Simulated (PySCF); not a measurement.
**Two runs on BHF₂**

System: BHF₂.
Method of run A: RKS PBE-D4/def2-TZVPP, density fitting (PySCF 2.14.0).

The geometry comes from this level: PBE0-D4/def2-TZVP. Text and figures count atoms from 1; the logs count them from 0 in places.

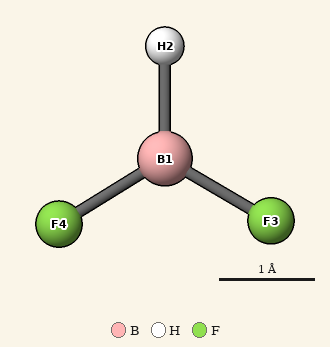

**Figure 1.** The structure as given in the input (ball-and-stick view, seen at a tilt; atoms are numbered from 1 in the order of the input). Bond lengths as drawn: B–F 1.31 Å and B–H 1.19 Å.

## Input, run A
```python
import json, numpy as np
from pyscf import gto, scf, dft, mp, cc
EV, BOHR = 27.211386245988, 0.529177210903
mol = gto.M(atom="""
B -1.090956 -0.556659 -0.667310
H -0.387220 -1.517372 -0.700183
F -0.956963 0.409475 -1.546749
F -2.022997 -0.432965 0.249416
""", basis="def2-tzvpp", charge=0, spin=0, max_memory=8670, verbose=0)
def mean_field(mol, dm=None):
    mf = dft.RKS(mol, xc="pbe").density_fit()
    mf.conv_tol = 1e-9; mf.grids.level = 4
    mf.kernel(dm0=dm)
    if not mf.converged: mf = mf.newton().run(mf.mo_coeff, mf.mo_occ)
    assert mf.converged
    return mf
def d4(mol):
    from pyscf.dispersion.dftd4 import DFTD4Dispersion
    real = gto.M(atom=[(mol.atom_pure_symbol(i), mol.atom_coord(i)) for i in range(4)], unit='B', charge=mol.charge, spin=None, basis='def2-svp', verbose=0)
    r = DFTD4Dispersion(real, xc="pbe", atm=True).get_dispersion(grad=True); return r["energy"], r["gradient"]
def energy_and_gradient(mol, dm=None):
    mf = mean_field(mol, dm); e, g = d4(mol)
    return mf, (mf.e_tot + e) * EV, (mf.nuc_grad_method().kernel()[:4] + g) * EV / BOHR
out = {}
mf = mean_field(mol); e = d4(mol)[0]
out.update(energy=(mf.e_tot + e) * EV, converged=True, dispersion=e * EV)
out['s2'] = mf.spin_square()[0]; out['nelec'] = mol.nelec
print(f"Total energy {out['energy']:.6f} eV, <S^2> {out['s2']:.4f}")
json.dump(out, open("out.json", "w"), default=float)
```

Launched with:
```bash
OMP_NUM_THREADS=4 python run.py
```

Hardware: 4 threads of Intel Xeon @ 2.50GHz, 180 GiB of memory available, shared host.

## Output (run A)
```
Total energy -6125.707413 eV, <S^2> 0.0000
```

For run B the input was changed thus:
```diff
-    mf = dft.RKS(mol, xc="pbe").density_fit()
+    mf = dft.RKS(mol, xc="pbe0").density_fit()
-    r = DFTD4Dispersion(real, xc="pbe", atm=True).get_dispersion(grad=True); return r["energy"], r["gradient"]
+    r = DFTD4Dispersion(real, xc="pbe0", atm=True).get_dispersion(grad=True); return r["energy"], r["gradient"]
```

What does this change do to the results?

The total energies belong to different models, so their difference says nothing on which is more stable or more accurate. The functional changes from PBE to PBE0.

## Output (run B)
```
Total energy -6125.873985 eV, <S^2> 0.0000
```

## The two runs side by side

```tsv
quantity	run A	run B
outcome	converged	converged
total energy (hartree)	−225.115595	−225.121717
basis functions	107	107
wall time (shared host)	6.2 s	5.5 s
```
